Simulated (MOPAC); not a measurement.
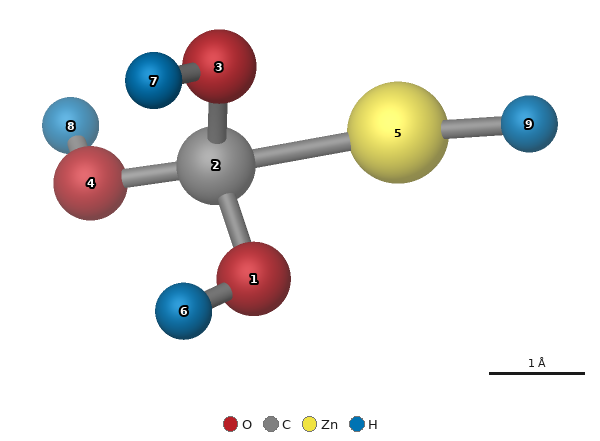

Figure 1. The structure (ball-and-stick view, seen at a tilt; atoms are numbered from 1 in the order of the input). Sticks mark near contacts.

# Optimise calculation of CH4O3Zn

The run: optimise calculation of CH4O3Zn, SMILES O[C](O)(O)[ZnH]. Method and program: RM1, RHF, COSMO solvent methanol (MOPAC 23.2.5).

The geometry comes from this level: GFN2-xTB.

The input (job.mop)
```
RM1 EPS=32.6 GNORM=1 BFGS ITRY=78 CYCLES=30 AUX(PRECISION=9) THREADS=1
CH4O3Zn charge 0
O[C](O)(O)[ZnH]
O     0.000000  0    0.000000  0    0.000000  0   0   0   0
C     1.411950  1    0.000000  0    0.000000  0   1   0   0
O     1.434473  1  107.171960  1    0.000000  0   2   1   0
O     1.400018  1  106.826620  1 -116.963600  1   2   1   3
Zn    1.960768  1  155.497330  1  118.825030  1   2   4   1
H     0.972243  1  109.450290  1  -40.110860  1   1   2   4
H     0.973353  1  110.237870  1   47.881020  1   3   2   4
H     0.960372  1  110.297540  1 -158.130590  1   4   2   1
H     1.493436  1  150.589490  1 -172.714870  1   5   2   4
```

Hardware: 1 thread of Arm Neoverse N1, 98 GiB of memory available, shared host.

Command:
```bash
mopac job.mop
```

Log
```
MOPAC v23.2.5
RM1 CALCULATION RESULTS

 *  RM1        - The RM1 Hamiltonian to be used
 *  EPS=32.6   - USE COSMO IMPLICIT SOLVATION MODEL
 *  BFGS       - USE THE BFGS GEOMETRY OPTIMIZER
 *  THREADS=1  - MULTI-THREADING NOT USED
 *  CYCLES=    - DO A MAXIMUM OF 30 STEPS
 *  GNORM      - EXIT WHEN GRADIENT NORM DROPS BELOW 1.000
 *  ITRY=      - DO A MAXIMUM OF    78 ITERATIONS FOR SCF
 *  AUX        - OUTPUT AUXILIARY INFORMATION
RM1 EPS=32.6 GNORM=1 BFGS ITRY=78 CYCLES=30 AUX(PRECISION=9) THREADS=1
 CH4O3Zn charge 0
 O[C](O)(O)[ZnH]
  ATOM    CHEMICAL      BOND LENGTH      BOND ANGLE     TWIST ANGLE
 NUMBER    SYMBOL       (ANGSTROMS)      (DEGREES)       (DEGREES)
   (I)                     NA:I           NB:NA:I       NC:NB:NA:I       NA    NB    NC
     1       O          0.00000000       0.0000000       0.0000000        0     0     0
     2       C          1.41195000  *    0.0000000       0.0000000        1     0     0
     3       O          1.43447300  *  107.1719600  *    0.0000000        2     1     0
     4       O          1.40001800  *  106.8266200  * -116.9636000  *     2     1     3
     5      Zn          1.96076800  *  155.4973300  *  118.8250300  *     2     4     1
     6       H          0.97224300  *  109.4502900  *  -40.1108600  *     1     2     4
     7       H          0.97335300  *  110.2378700  *   47.8810200  *     3     2     4
     8       H          0.96037200  *  110.2975400  * -158.1305900  *     4     2     1
     9       H          1.49343600  *  150.5894900  * -172.7148700  *     5     2     4

          CARTESIAN COORDINATES

    NO.       ATOM           X           Y           Z

     1         O          0.0000      0.0000      0.0000
     2         C          1.4120      0.0000      0.0000
     3         O          1.8355      1.3705      0.0000
     4         O          1.8172     -0.6076     -1.1944
     5        Zn          1.2708      0.1908      1.9463
     6         H         -0.3237      0.2085     -0.8927
     7         H          1.6009      1.7954     -0.8437
     8         H          2.7138     -0.9415     -1.1108
     9         H          0.7063      0.8727      3.1492

 DATA ARE NOT AVAILABLE FOR ELEMENT NO. 30

          SOME ELEMENTS HAVE BEEN SPECIFIED FOR WHICH
          NO PARAMETERS ARE AVAILABLE.  CALCULATION STOPPED.

          Parameters for some elements are missing

           Empirical Formula: C H4 O3 Zn  =     9 atoms

 *                                                                            *
 *     Error and normal termination messages reported in this calculation     *
 *                                                                            *
 * Parameters for some elements are missing                                   *
 * JOB ENDED NORMALLY                                                         *
 *                                                                            *

 TOTAL JOB TIME:             0.00 SECONDS

 == MOPAC DONE ==
```

Outcome

- outcome: refused by the program

Some settings of this run were drawn to be unusual or wrong. The program refused the input: “Parameters for some elements are missing”
